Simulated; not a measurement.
```json
{"atom": "C", "x (Å)": "0.0470", "y (Å)": "0.2062", "z (Å)": "0.5138"}
{"atom": "Cl", "x (Å)": "1.9004", "y (Å)": "0.1011", "z (Å)": "0.2996"}
{"atom": "F", "x (Å)": "-0.2783", "y (Å)": "0.6066", "z (Å)": "-2.2293"}
{"atom": "F", "x (Å)": "-0.2436", "y (Å)": "0.5318", "z (Å)": "1.7896"}
{"atom": "Ge", "x (Å)": "0.0453", "y (Å)": "1.7083", "z (Å)": "-0.8824"}
{"atom": "H", "x (Å)": "-0.3296", "y (Å)": "-0.7994", "z (Å)": "0.2733"}
```

Geometry: B3LYP-D3(BJ)/def2-SVP.

Theory: isolated molecule in a Gaussian basis; Kohn-Sham density functional theory, functional PBE0.

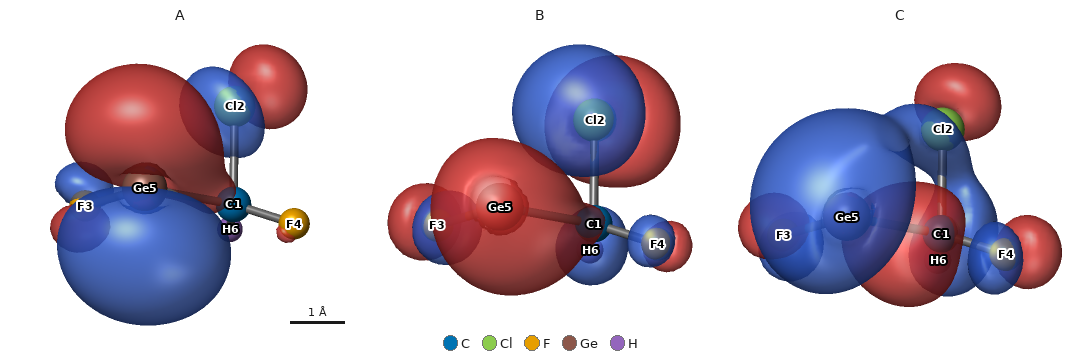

CHClF2Ge. Three frontier orbitals at ±0.08 Å⁻³ᐟ² (blue and red are the two phases), in no order.

Order the three orbitals by energy and name them.

Answer. B is the HOMO−1 (−9.35 eV). By Hirshfeld shares it lies mainly on Cl2 (about 55 %), Ge5 (about 25 %) and F3 (about 10 %). C is the HOMO (−7.55 eV). Its weight (Hirshfeld) is mainly on Ge5 (about 50 %), C1 (about 25 %), F4 (about 10 %), Cl2 (about 10 %) and F3 (about 5 %). A is the LUMO (−2.44 eV). By Hirshfeld shares it lies mainly on Ge5 (about 75 %) and Cl2 (about 10 %).

What is the HOMO–LUMO gap?

Answer. 5.11 eV between the orbital energies.

Timing: the run behind this (6 atoms in its input) took 17 s on one thread of Arm Neoverse V1. Launch command: `dft run input.yaml --threads 1 --pin off --max-ram 2610MiB --events-out events.jsonl --progress --plain --runs-dir runs`. The host was shared, and the program was a development build.
